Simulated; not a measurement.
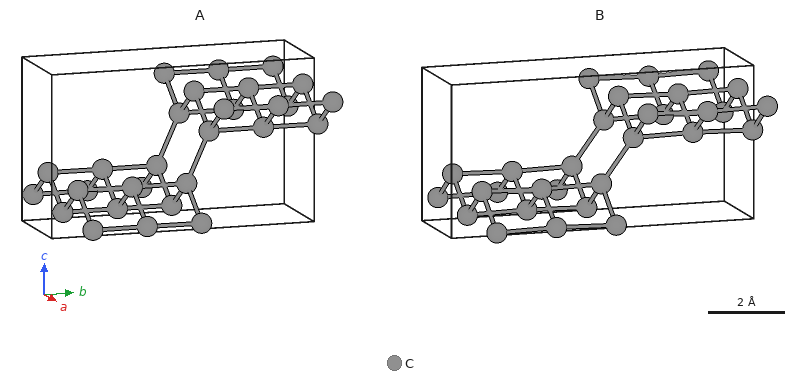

Two geometries of crystalline C (a generated structure, set up in Imma) (coarse preliminary run), drawn at one scale. One is the start of a relaxation, the other its converged end. A ball-and-stick model of the conventional cell (2 times the calculation's cell), repeated 2 × 1 × 1 with one cell outlined, seen slightly off an axis. Lengths and directions refer to the drawn axes.

Theory: DFT PBE, scalar-relativistic, plane waves, PAW. Settings: plane-wave cutoff 420 eV; k-point mesh 8 × 8 × 8; occupations gaussian; smearing width 0.1 eV; no spin polarisation; cell and atoms relaxed; force threshold 0.04 eV/Å; at most 70 steps.

Question: Which geometry has the lower energy?

Answer: Structure B is the relaxed one. Over 6 accepted moves (8 points after the start) the energy falls by 1.730 eV per cell of the calculation. Largest force component: 2.8 eV/Å at the start, 0.0091 eV/Å at the end. Pressure: 29.32 GPa at the start and 0.08 GPa at the end. At 2 points the geometry stayed and the basis and grid were re-selected for the new cell (energy shift of 67.6 meV per cell of the calculation at most each time). The largest moves relative to the cell, 0.097 Å, are those of C atoms. The volume changes by +6.6 %, with a 2.545 → 2.511 Å (−1.3 %), b 7.335 → 8.458 Å (+15.3 %), c 4.438 → 4.156 Å (−6.4 %). Among the contacts that change: C–C 1.520 → 1.670 Å, C–C 1.517 → 1.492 Å, C–C 1.523 → 1.534 Å. Among the angles between lasting bonds that change: C–C–C 114.6° → 128.0°, C–C–C 113.3° → 109.9°, C–C–C 120.0° → 117.4°. The space group stays Imma (No. 74). The run took 49 s on 1 thread of Arm Neoverse V1, with other jobs on the host, peak memory 0.36 GiB.
